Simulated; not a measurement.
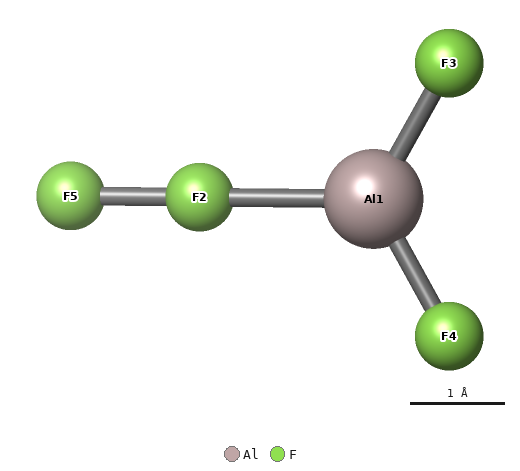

Fig. 1: The structure as given in the input (ball-and-stick view, seen at a tilt; atoms are numbered from 1 in the order of the input). Sticks mark near contacts. Bond lengths as drawn: Al–F 1.69 to 1.94 Å and F–F 1.44 Å.

## Geometry relaxation, with input and output: AlF4

System: AlF4, multiplicity 2.
Method: UKS PBE-D4/cc-pVDZ.

The input holds or restrains some coordinates. Forces given for the steps count only the free coordinates. It belongs to a series of runs on one base structure; here: pulled along the bonds that form and break, towards end A. Figures and captions count atoms from 1; the log counts them from 0 in places.

### What the program printed
```
The last accepted step is kept in [file] (removed where the run ends without a failure and the disk answers)
Engine: dft, x86_64-unknown-linux-gnu
Functional definition: PBE
  parameter kappa = 0.804
  parameter beta = 0.06672455060314922
  exchange = pbe_x(kappa = kappa, mu = beta*pi^2/3)
  correlation = pbe_c(beta = beta)
797 factors; their error is unknown
mean field evaluation 1: about -17444.8517 eV, gradient 4.0e1 eV
mean field evaluation 2: about -17414.0698 eV, gradient 1.0e2 eV
mean field evaluation 4: about -17450.0487 eV, gradient 7.9e0 eV
mean field evaluation 8: about -17450.2557 eV, gradient 5.1e-2 eV
mean field evaluation 16: about -17450.1999 eV, gradient 4.1e-5 eV
mean field -17450.19994077 eV, -641.2830196531 hartree, gradient 3.2e-5 eV, S^2 0.752633; 0 other end points of the search recorded, 0 dependent functions left out
the calculation of the forces begins
reference -17450.19998190 eV, -641.2830211645 hartree; 25, 24 occupied and 49, 50 virtual orbitals, 797 factors
relax step   1: F+E_penalty+E_count = -17450.26586935 eV  Δ(F+E_penalty+E_count) = +0.000e0 eV  max|allowed force component| = 1.096e1 eV/Å  E_restraint = 13.08750000 eV  max|allowed force component, restraints' pulls added| = 4.546e1 eV/Å  Δτ_max = 0.0000 Å  (30 SCF iters, accepted)
  distance F 1 - F 4 = 1.4400 Å
  distance Al 0 - F 1 = 1.9400 Å
these checks for a lower state are left out or cut short: starts, cluster_reference, orbital_swaps, neighbouring_geometries, increment
797 factors; their error is unknown
mean field -17452.42661761 eV, -641.3648485175 hartree, gradient 1.5e-5 eV, S^2 0.750862; 0 other end points of the search recorded, 0 dependent functions left out
the calculation of the forces begins
reference -17452.42665886 eV, -641.3648500335 hartree; 25, 24 occupied and 49, 50 virtual orbitals, 797 factors
relax step   2: F+E_penalty+E_count = -17452.49212014 eV  Δ(F+E_penalty+E_count) = -2.226e0 eV  max|allowed force component| = 3.334e0 eV/Å  E_restraint = 4.26658047 eV  max|allowed force component, restraints' pulls added| = 2.165e1 eV/Å  Δτ_max = 0.1949 Å  (38 SCF iters, accepted)
  distance F 1 - F 4 = 1.8133 Å
  distance Al 0 - F 1 = 1.7740 Å
these checks for a lower state are left out or cut short: starts, cluster_reference, orbital_swaps, neighbouring_geometries, increment
797 factors; their error is unknown
mean field evaluation 32: about -17452.6707 eV, gradient 7.8e-5 eV
mean field -17452.67071236 eV, -641.3738188342 hartree, gradient 4.6e-6 eV, S^2 0.750746; 0 other end points of the search recorded, 0 dependent functions left out
the calculation of the forces begins
reference -17452.67075370 eV, -641.3738203534 hartree; 25, 24 occupied and 49, 50 virtual orbitals, 797 factors
relax step   3: F+E_penalty+E_count = -17452.73526217 eV  Δ(F+E_penalty+E_count) = -2.431e-1 eV  max|allowed force component| = 1.885e0 eV/Å  E_restraint = 0.46607449 eV  max|allowed force component, restraints' pulls added| = 5.063e0 eV/Å  Δτ_max = 0.1949 Å  (46 SCF iters, accepted)
  distance F 1 - F 4 = 2.1729 Å
  distance Al 0 - F 1 = 1.6339 Å
these checks for a lower state are left out or cut short: starts, cluster_reference, orbital_swaps, neighbouring_geometries, increment
797 factors; their error is unknown
mean field -17452.71965425 eV, -641.3756174154 hartree, gradient 8.1e-6 eV, S^2 0.750721; 0 other end points of the search recorded, 0 dependent functions left out
the calculation of the forces begins
reference -17452.71969586 eV, -641.3756189446 hartree; 25, 24 occupied and 49, 50 virtual orbitals, 797 factors
relax step   4: F+E_penalty+E_count = -17452.78200453 eV  Δ(F+E_penalty+E_count) = -4.674e-2 eV  max|allowed force component| = 1.355e-1 eV/Å  E_restraint = 0.00034858 eV  max|allowed force component, restraints' pulls added| = 1.609e-1 eV/Å  Δτ_max = 0.1713 Å  (56 SCF iters, accepted)
  distance F 1 - F 4 = 2.3393 Å
  distance Al 0 - F 1 = 1.6948 Å
these checks for a lower state are left out or cut short: starts, cluster_reference, orbital_swaps, neighbouring_geometries, increment
797 factors; their error is unknown
mean field -17452.72116403 eV, -641.3756728987 hartree, gradient 8.4e-6 eV, S^2 0.750721; 0 other end points of the search recorded, 0 dependent functions left out
the calculation of the forces begins
reference -17452.72120559 eV, -641.3756744260 hartree; 25, 24 occupied and 49, 50 virtual orbitals, 797 factors
relax step   5: F+E_penalty+E_count = -17452.78359697 eV  Δ(F+E_penalty+E_count) = -1.592e-3 eV  max|allowed force component| = 1.217e-1 eV/Å  E_restraint = 0.00020286 eV  max|allowed force component, restraints' pulls added| = 2.729e-2 eV/Å  Δτ_max = 0.0206 Å  (50 SCF iters, accepted)
  distance F 1 - F 4 = 2.3366 Å
  distance Al 0 - F 1 = 1.6915 Å
797 factors; their error is unknown
mean field evaluation 64: about -17447.0707 eV, gradient 4.2e1 eV
mean field evaluation 96: about -17452.5245 eV, gradient 2.6e-6 eV
mean field evaluation 128: about -17452.3705 eV, gradient 7.4e0 eV
```

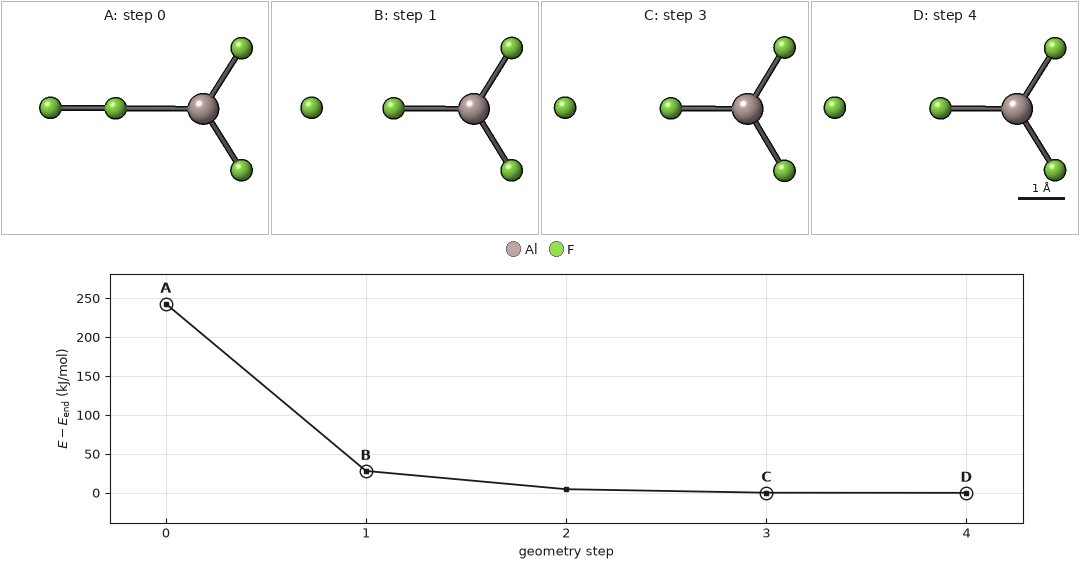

Fig. 2: Frames of the restrained relaxation (ball-and-stick view, seen at a tilt) above the curves, on which the letters mark them (the first geometry is step 0 here and step 1 in the log).

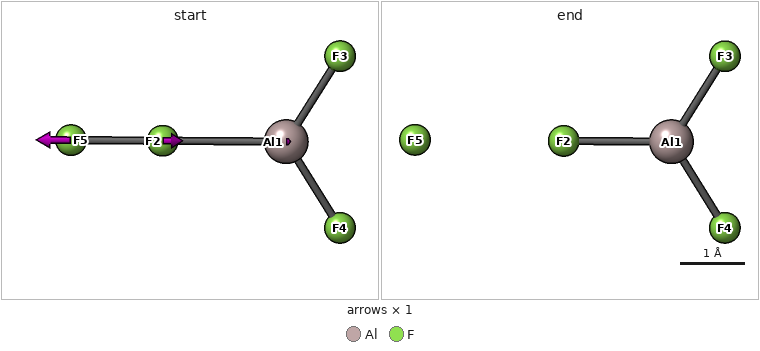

Fig. 3: Before (left) and after (right) the restrained relaxation, at one scale (ball-and-stick view, seen at a tilt). The pink arrows give the displacements, at true length. F5 moves most after the best rigid fit: 0.57 Å. Largest moves by element: F 0.57 Å, Al 0.08 Å. Among the contacts that change: F2–F5 1.440 → 2.337 Å, Al1–F2 1.940 → 1.691 Å. After 4 geometry steps the energy has fallen by 242.9 kJ/mol. The largest force component goes from 11 to 0.12 eV/Å. (Atoms are counted from 1 in the order of the input.)

```
mean field -17452.72116403 eV, -641.3756728987 hartree, gradient 8.4e-6 eV, S^2 0.750721; 9 other end points of the search recorded, 0 dependent functions left out
the calculation of the forces begins
reference -17452.72120559 eV, -641.3756744260 hartree; 25, 24 occupied and 49, 50 virtual orbitals, 797 factors
Total energy: -17452.78363853 eV, -641.3779687943 hartree
Atom 0 at    -0.000000    -0.000030    -0.082026 Å, force    -0.000000     0.000185    -0.061263 eV/Å
Atom 1 at    -0.000000    -0.000002     1.609432 Å, force     0.000000    -0.000056     0.121730 eV/Å
Atom 2 at     1.462435     0.000013    -0.921731 Å, force    -0.007241    -0.000063     0.027290 eV/Å
Atom 3 at    -1.462435     0.000013    -0.921731 Å, force     0.007241    -0.000063     0.027290 eV/Å
Atom 4 at     0.000000     0.000006     3.946057 Å, force    -0.000000    -0.000003    -0.115046 eV/Å
Dipole moment:     0.000000    -0.000054    -0.131105 e Å
```

### Trajectory as extended XYZ (Å, eV, eV/Å), 5 frames, from step=1 to step=5
```
5
Properties=species:S:1:pos:R:3:forces:R:3 step=1 energy=-17450.26587
Al    0.0000    0.0000    0.0000    0.0000   0.0000   1.2337
F     0.0000    0.0000    1.9400    0.0000   0.0000 -10.9557
F     1.4635    0.0000   -0.8450    0.0814   0.0000   0.0660
F    -1.4635    0.0000   -0.8450   -0.0814   0.0000   0.0660
F     0.0000    0.0000    3.3800    0.0000   0.0000   9.5901
5
Properties=species:S:1:pos:R:3:forces:R:3 step=2 energy=-17452.49212
Al    0.0000    0.0000   -0.0124    0.0000   0.0000   1.2579
F     0.0000    0.0000    1.7616    0.0000   0.0000  -3.3340
F     1.4680    0.0000   -0.8470   -0.1029   0.0000   0.1249
F    -1.4680    0.0000   -0.8470    0.1029   0.0000   0.1249
F     0.0000    0.0000    3.5749    0.0000   0.0000   1.8264
5
Properties=species:S:1:pos:R:3:forces:R:3 step=3 energy=-17452.73526
Al    0.0000    0.0000   -0.0370    0.0000   0.0000  -1.6127
F     0.0000    0.0000    1.5969    0.0000   0.0000   1.8854
F     1.4673    0.0000   -0.8498    0.1992   0.0000  -0.1614
F    -1.4673    0.0000   -0.8498   -0.1992   0.0000  -0.1614
F     0.0000    0.0000    3.7698    0.0000   0.0000   0.0502
5
Properties=species:S:1:pos:R:3:forces:R:3 step=4 energy=-17452.78201
Al    0.0000    0.0000   -0.0930    0.0000   0.0000   0.0179
F     0.0000    0.0000    1.6018    0.0000   0.0000   0.0480
F     1.4793    0.0000   -0.9099   -0.1355   0.0000   0.0268
F    -1.4793    0.0000   -0.9099    0.1355   0.0000   0.0268
F     0.0000    0.0000    3.9411    0.0000   0.0000  -0.1196
5
Properties=species:S:1:pos:R:3:forces:R:3 step=5 energy=-17452.78360
Al    0.0000    0.0000   -0.0820    0.0000   0.0002  -0.0613
F     0.0000    0.0000    1.6094    0.0000  -0.0001   0.1217
F     1.4624    0.0000   -0.9217   -0.0072  -0.0001   0.0273
F    -1.4624    0.0000   -0.9217    0.0072  -0.0001   0.0273
F     0.0000    0.0000    3.9461    0.0000   0.0000  -0.1150
```

This output came from the following input.

### Input file
```yaml
crystal:
  periodic: [false, false, false]
  atoms:
    - { symbol: Al, position_ang: [0.0, 0.0, 0.0] }
    - { symbol: F, position_ang: [0.0, 0.0, 1.94] }
    - { symbol: F, position_ang: [1.4635, 0.0, -0.845] }
    - { symbol: F, position_ang: [-1.4635, 0.0, -0.845] }
    - { symbol: F, position_ang: [0.0, 0.0, 3.38] }
magnetization:
  spin_polarized: true
  initial_magnetization: 1
basis:
  gaussian: { orbitals: cc-pVDZ }
hamiltonian:
  xc: pbe
  dispersion: d4
relax:
  f_tol: 0.15
  max_steps: 25
  restrain:
    - { distance: [1, 4], at: 2.34, k: 30.0 }
    - { distance: [0, 1], at: 1.69, k: 30.0 }
```

Launch command:
```bash
dft run input.yaml --threads 2 --pin off --max-ram 3072MiB --backend cpu --events-out ev --progress --plain --runs-dir out
```

### Key numbers

```json
{"quantity": "outcome", "value": "converged under the restraints of the input"}
{"quantity": "total energy", "value": "−17452.7836 eV"}
{"quantity": "mean-field energy", "value": "−17452.7212 eV"}
{"quantity": "⟨S²⟩", "value": "0.751"}
{"quantity": "largest force (length of the vector) at the end, held atoms and coordinates included", "value": "0.122 eV/Å"}
{"quantity": "hardware", "value": "2 threads of Intel Xeon @ 2.90GHz (Ice Lake), 12 GiB of memory available, shared host"}
{"quantity": "wall time", "value": "20 s (CPU time 39 s)"}
{"quantity": "peak memory", "value": "0.18 GiB"}
```
